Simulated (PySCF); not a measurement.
**Run report: C4H12BO (charge −1), NMR shielding calculation**

System: C4H12BO, charge −1.
Method: common gauge origin HSE06/pcSseg-1 NMR shielding, non-relativistic, gas phase (PySCF 2.14.0).

Some settings of this run were made unusual or wrong on purpose. The geometry comes from this level: GFN2-xTB.

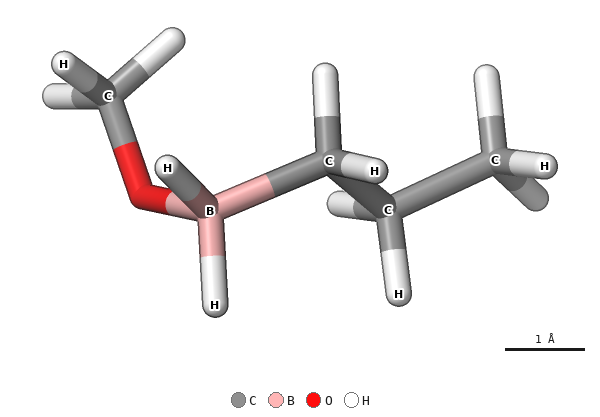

**Figure 1.** The structure (stick view, seen at a tilt). Bond lengths as drawn: B–C 1.66 Å, B–H 1.21 to 1.23 Å, B–O 1.53 Å, C–C 1.52 to 1.53 Å, C–H 1.09 to 1.11 Å and C–O 1.37 Å.

### The input
```
{"job": {"kind": "nmr", "xc": "HSE06", "basis": "pcSseg-1", "pop": true, "gauge": [0, 0, 50], "scf": {"max_cycle": 79}}, "charge": -1, "multiplicity": 1}
C     -2.401086     1.021235    -0.413455
C     -1.346545    -0.036420    -0.079284
C     -0.286315    -0.201794    -1.159576
B      0.900606    -1.284505    -0.737104
O      1.625697    -0.857878     0.535699
C      2.477682     0.201956     0.395376
H     -3.150545     1.105462     0.377439
H     -1.934498     1.998109    -0.544394
H     -2.912560     0.767525    -1.342887
H     -0.849054     0.229793     0.856091
H     -1.842917    -0.997726     0.081087
H     -0.773589    -0.530976    -2.086750
H      0.142234     0.784877    -1.376181
H      0.416139    -2.365946    -0.479835
H      1.712528    -1.377767    -1.658362
H      3.004013     0.373203     1.350500
H      1.964369     1.146818     0.127524
H      3.245081     0.030353    -0.387063
```

The first line tells a small driver script what to run in PySCF; the rest is the geometry in Å.

Run on 1 CPU thread, shared host.

Launched with:
```bash
OMP_NUM_THREADS=1 python <driver script> task.json out
```

### What the program printed
```
final grid: 131712 points
cycle   1  E = -259.2570084196  dE =  2.913e-01  |g| = 8.379e-01  |ddm| = 3.425e+00
cycle   2  E = -258.8959873789  dE =  3.610e-01  |g| = 1.534e+00  |ddm| = 4.643e+00
cycle   3  E = -259.4327394996  dE = -5.368e-01  |g| = 1.837e-01  |ddm| = 3.745e+00
cycle   4  E = -259.4386258590  dE = -5.886e-03  |g| = 8.079e-02  |ddm| = 2.366e-01
cycle   5  E = -259.4401136489  dE = -1.488e-03  |g| = 1.410e-02  |ddm| = 8.614e-02
cycle   6  E = -259.4401592662  dE = -4.562e-05  |g| = 4.686e-03  |ddm| = 1.771e-02
cycle   7  E = -259.4401647349  dE = -5.469e-06  |g| = 6.617e-04  |ddm| = 5.093e-03
cycle   8  E = -259.4401648292  dE = -9.425e-08  |g| = 2.740e-04  |ddm| = 1.069e-03
cycle   9  E = -259.4401648491  dE = -1.989e-08  |g| = 5.441e-05  |ddm| = 3.179e-04
cycle  10  E = -259.4401648497  dE = -6.590e-10  |g| = 1.374e-05  |ddm| = 6.004e-05
converged SCF energy = -259.4401648497

GIAO shielding tensors (ppm)
atom      isotropic    diamagn.    paramagn.     s11        s22        s33       span
  0 C      143.813     202.441     -58.628   -153.966    121.373    464.030    617.996
  1 C      411.542    1375.815    -964.273    130.477    537.022    567.127    436.650
  2 C     -176.955   -1108.864     931.909   -400.341   -330.657    200.132    600.473
  3 B     -183.370    -942.549     759.179   -488.591   -345.968    284.448    773.039
  4 O      618.413    2056.905   -1438.493   -307.072    470.960   1691.350   1998.422
  5 C      186.281     613.267    -426.987   -249.134    155.883    652.093    901.226
  6 H      381.334    2168.001   -1786.666   -175.895    554.556    765.342    941.236
  7 H      -35.672    -356.573     320.900   -466.468    -87.545    446.996    913.463
  8 H     -429.298   -2790.001    2360.704   -784.285   -671.630    168.021    952.306
  9 H      624.421    3708.537   -3084.116     53.176    898.533    921.554    868.378
 10 H      206.020    1022.095    -816.075   -317.227    266.978    668.309    985.537
 11 H     -576.253   -3636.090    3059.837   -942.443   -884.527     98.213   1040.656
 12 H     -268.318   -1599.789    1331.471   -683.284   -419.938    298.270    981.554
 13 H       19.460     127.668    -108.208   -469.328     13.087    514.622    983.950
 14 H     -468.927   -2566.792    2097.866   -791.704   -745.070    129.994    921.698
 15 H      537.448    2947.519   -2410.071   -127.719    768.606    971.457   1099.176
 16 H      -21.780    -279.679     257.899   -471.598    -71.838    478.096    949.694
 17 H     -327.768   -2088.769    1761.001   -755.924   -517.154    289.774   1045.698
```

### Outcome

| quantity | value |
| --- | --- |
| outcome | converged |
| total energy | −259.440165 hartree |
| HOMO | −0.76 eV |
| LUMO | 4.87 eV |
| isotropic shielding, C | −177.0 to 411.5 ppm |
| isotropic shielding, B | −183.4 ppm |
| isotropic shielding, O | 618.4 ppm |
| isotropic shielding, H | −576.3 to 624.4 ppm |
| wall time | 37 s |
| peak memory | 0.88 GiB |

### What went wrong

Some settings of this run were drawn to be unusual or wrong; see gauge = [0, 0, 50]. It converged; results that depend on the unusual settings are not reference values.

Hardware used: one thread of Arm Neoverse N1. The machine was shared with other jobs.
